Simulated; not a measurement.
# K on Co(0001): the work function

The potential energy of an electron, averaged over planes parallel to the surface, for a clean slab of Co(0001) and one with K on its upper face (PBE). Zero is each slab's Fermi level.

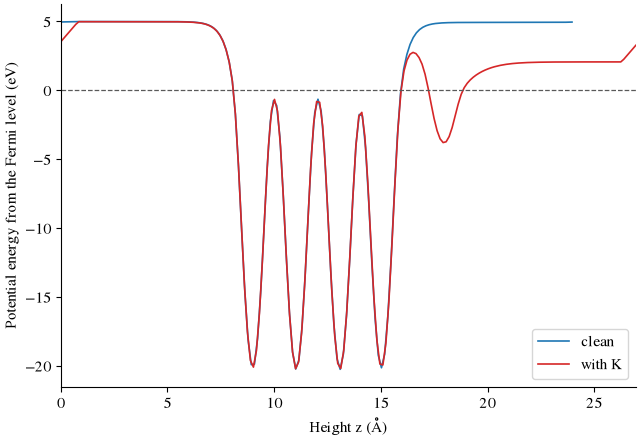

There is one K atom to 21.8 Å² of surface. K lowers the work function of the covered face from 4.93 to 2.06 eV; the bare lower face of the same slab stays at 4.98 eV. A drop means that the layer carries a dipole with its positive end outwards, of 0.35 e Å for each adsorbate. The slopes at the cell's edges are the counter-step of the dipole correction.

Values given without a source come from calculations.

Wall times of the underlying runs (PBE, spin-polarised, cutoff 420 eV), all on 4 threads of Arm Neoverse V1, shared host:

| run | formula | atoms | k-mesh | wall time |
| --- | --- | --- | --- | --- |
| relaxation of atoms | Co | 4 | 12×12×1 | 36 s |
| relaxation of atoms and DOS | KCo16 | 17 | 6×6×1 | 6.3 min |
